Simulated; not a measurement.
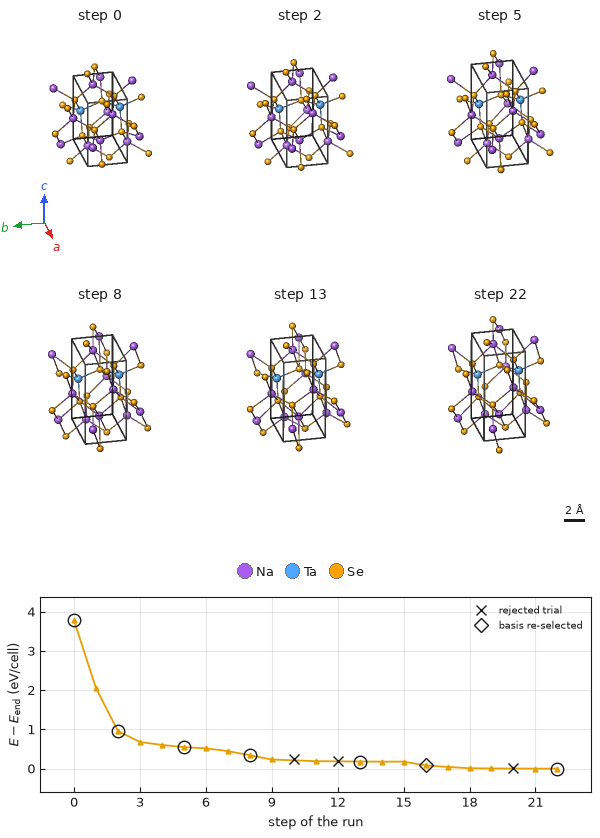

Frames of a relaxation of crystalline Na₃TaSe₄ (built on the Al3GaN4-6 type type), marked on the history of the run. A ball-and-stick model of the cell of the calculation, seen from a free direction.

The calculation used DFT, PBEsol, plane waves, PAW.

Input
```yaml
crystal:
  lattice:
    - [6.64977153, 0.0, 0.0]
    - [0.0, 4.12558779, 0.0]
    - [-0.00442989, 0.0, 7.14276432]
  atoms:
    - { symbol: Na, position: [0.50009873, 0.5, 0.16728039] }
    - { symbol: Na, position: [0.00076357, 0.5, 0.83496431] }
    - { symbol: Na, position: [0.00088655, 0.0, 0.3315828] }
    - { symbol: Ta, position: [0.49971489, 0.0, 0.66616374] }
    - { symbol: Se, position: [0.11013543, 0.0, 0.66629554] }
    - { symbol: Se, position: [0.12258652, 0.5, 0.16717386] }
    - { symbol: Se, position: [0.62590355, 0.5, 0.84127752] }
    - { symbol: Se, position: [0.62350976, 0.0, 0.32526284] }
kpoints:
  mp_grid: { grid: [4, 6, 4] }
hamiltonian:
  xc: pbesol
scf:
  occupations: { method: fermi_dirac, width: 0.03 }
relax:
  f_tol: 0.01
  cell: {}
  max_steps: 120
```

Command:
```bash
dft run input.yaml --threads 4 --pin off --max-ram 4608MiB --backend cpu --events-out ev --progress --plain --runs-dir out
```

**Describe the path.**

The run was cut off at its time limit before the relaxation converged, so the last structure is only a point on the way. The largest move relative to the cell is that of Se7, 0.84 Å along [−1 0 −2]. By element the largest moves are Se 0.84 Å, Na 0.61 Å, Ta 0.26 Å. The volume changes by +21.6 %, with a 6.650 → 5.721 Å (−14.0 %), b 4.126 → 4.314 Å (+4.6 %), c 7.143 → 9.658 Å (+35.2 %), β 90.0° → 88.5°. Some distances before and after: Na1–Se7 2.475 → 4.023 Å, Na1–Se6 4.139 → 2.863 Å, Na3–Se8 4.141 → 2.949 Å, Na2–Se7 4.157 → 3.054 Å. New bonds form, among them: Na1–Se6 (4.14 → 2.86 Å), Na2–Se7 (4.16 → 3.05 Å), Na3–Se8 (4.14 → 2.95 Å). Bonds break, among them: Na1–Se7 (2.47 → 4.02 Å). Among the angles between lasting bonds that change: Se5–Na2–Se7 107.5° → 73.1°, Se5–Na3–Se8 107.9° → 77.6°, Na1–Se8–Na3 109.7° → 82.2°. The space group stays Pm (No. 6). The energy falls by 3.778 eV per cell of the calculation in 18 accepted moves (22 points after the start). Largest force component: 3.8 eV/Å at the start, 0.016 eV/Å at the end. The pressure goes from 5.25 to 0.00 GPa. The line search rejected the trial steps at points 10, 12, 20 of the run. At 1 point the geometry stayed and the basis and grid were re-selected for the new cell (energy shift of 96.8 meV per cell of the calculation at most each time). The run took 5.7 min on 4 threads of Arm Neoverse V1 (shared host), peak memory 0.84 GiB. From step 0 to 2: Se atoms move most (0.39 Å), volume +14.8 %, energy −2.822 eV per cell of the calculation. From step 2 to 5: Se atoms move most (0.23 Å), volume +14.2 %, energy −0.407 eV per cell of the calculation. From step 5 to 8: Se5 moves most (0.38 Å), volume −6.9 %, energy −0.207 eV per cell of the calculation. From step 8 to 13: Na1 moves most (0.26 Å), volume −4.1 %, energy −0.161 eV per cell of the calculation. From step 13 to 22: Na1 moves most (0.14 Å), volume +3.8 %, energy −0.181 eV per cell of the calculation.

| step | E − E(0), meV/atom | largest force component, eV/Å | pressure, GPa | volume, Å³/atom | note |
| --- | --- | --- | --- | --- | --- |
| 0 | 0.00 | 3.8448 | 5.25 | 24.495 |  |
| 1 | -215.36 | 1.4530 | 6.37 | 25.215 |  |
| 2 | -352.73 | 0.3695 | 3.18 | 28.119 |  |
| 3 | -387.22 | 0.5840 | 0.13 | 30.615 |  |
| 4 | -396.83 | 0.6843 | 0.40 | 31.831 |  |
| 5 | -403.65 | 0.2497 | -0.34 | 32.117 |  |
| 6 | -407.61 | 0.1263 | -0.44 | 31.937 |  |
| 7 | -416.43 | 0.1739 | -0.20 | 31.008 |  |
| 8 | -429.57 | 0.2387 | -0.03 | 29.914 |  |
| 9 | -443.15 | 0.3463 | 0.22 | 28.792 |  |
| 10 | -440.97 | 0.5014 | 0.36 | 28.025 | rejected |
| 11 | -448.47 | 0.1647 | 0.24 | 28.477 |  |
| 12 | -447.96 | 0.1338 | 0.57 | 28.057 | rejected |
| 13 | -449.66 | 0.0551 | -0.15 | 28.691 |  |
| 14 | -449.96 | 0.0336 | 0.03 | 28.579 |  |
| 15 | -449.98 | 0.0095 | 0.00 | 28.584 |  |
| 16 | -462.08 | 0.0113 | 0.61 | 28.584 | same geometry, new basis |
| 17 | -466.78 | 0.0761 | 0.26 | 28.996 |  |
| 18 | -470.92 | 0.0690 | 0.21 | 29.487 |  |
| 19 | -471.66 | 0.1591 | 0.04 | 29.720 |  |
| 20 | -470.87 | 0.4849 | -0.17 | 29.849 | rejected |
| 21 | -472.24 | 0.0211 | 0.01 | 29.754 |  |
| 22 | -472.24 | 0.0162 | 0.00 | 29.786 |  |
